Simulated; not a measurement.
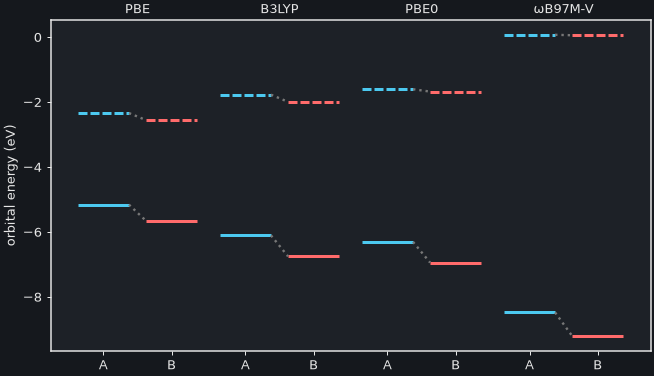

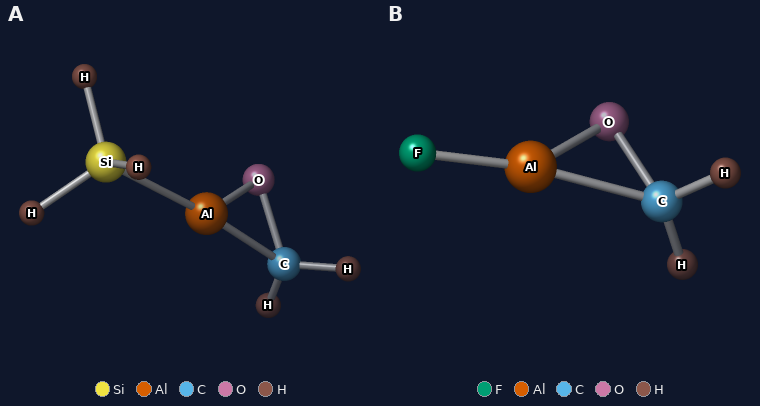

One change: A, CH₅AlOSi (SMILES [SiH3][Al]1[CH2][O]1), becomes B, CH₂AlFO (SMILES [F][Al]1[CH2][O]1). SiH₃ on Al is replaced by F. HOMO (solid) and LUMO (dashed) computed in def2-TZVPP at PBE0-D4/def2-TZVP geometries, both minima by their frequencies, gas phase. Empty levels above zero depend strongly on the basis.

Question: What does the change do to HOMO and LUMO?

Answer: PBE: the HOMO falls by 0.50 eV, the LUMO falls by 0.22 eV, and the separation goes from 2.82 to 3.10 eV. B3LYP: the HOMO falls by 0.65 eV, the LUMO falls by 0.22 eV, and the separation goes from 4.33 to 4.76 eV. PBE0: the HOMO falls by 0.64 eV, the LUMO falls by 0.07 eV, and the separation goes from 4.70 to 5.27 eV. ωB97M-V: the HOMO falls by 0.72 eV, the LUMO falls by 0.02 eV, and the separation goes from 8.55 to 9.26 eV.

Question: Do the functionals agree on the effect?

Answer: They agree on the direction for both levels; the HOMO shift lies between −0.72 and −0.50 eV and the LUMO shift between −0.22 and −0.02 eV, while the separations themselves differ by up to 6.2 eV between functionals.
